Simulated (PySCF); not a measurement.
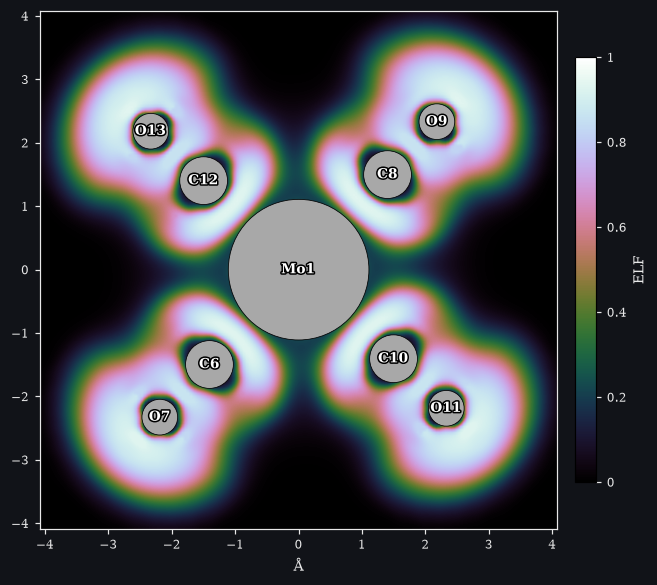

Figure. C₆MoO₆ (SMILES [O+]#[C-]->[Mo](<-[C-]#[O+])(<-[C-]#[O+])(<-[C-]#[O+])(<-[C-]#[O+])<-[C-]#[O+]). ELF on the plane of atoms C6, Mo1 and C10. Grey discs cover the atomic cores.

Geometry: PBE0-D3(BJ)/def2-SVP.

Level of theory: PySCF, PBE0/pcJ-1 Mo:dyall-v2z, SCF density, gas phase, X2C.

```xyz
13

Mo    0.0008    0.0000    0.0005
C    -0.0108   -0.0014    2.0533
O    -0.0195   -0.0005    3.1946
C     0.0076    0.0066   -2.0522
O     0.0095    0.0125   -3.1935
C     2.0537    0.0070    0.0067
O     3.1950    0.0087    0.0075
C    -2.0518   -0.0121   -0.0117
O    -3.1930   -0.0207   -0.0204
C    -0.0078    2.0528    0.0057
O    -0.0124    3.1940    0.0096
C     0.0112   -2.0528   -0.0005
O     0.0176   -3.1940    0.0005
```

What do the fields say about this system?

Answer.
- Atoms in the plane: Mo, C and O.
- C–O (1.14 Å): the ELF peaks at about 0.85 between the atoms: a short, multiple covalent bond.
- C–Mo (2.05 Å): the ELF peaks at about 0.95 in the valence shell of C, 0.6 Å from its nucleus, and is about 0.20 at the midpoint.
- The ELF also peaks beside O7, O11, O9 and O13, away from the bonds: lone-pair regions.

Cost: the PBE0/pcJ-1 Mo:dyall-v2z NMR shielding run behind this (13 atoms in its input) took 6.8 min on one thread of AMD EPYC 7R43, with a peak memory of 2.5 GiB. The host was shared with other jobs.
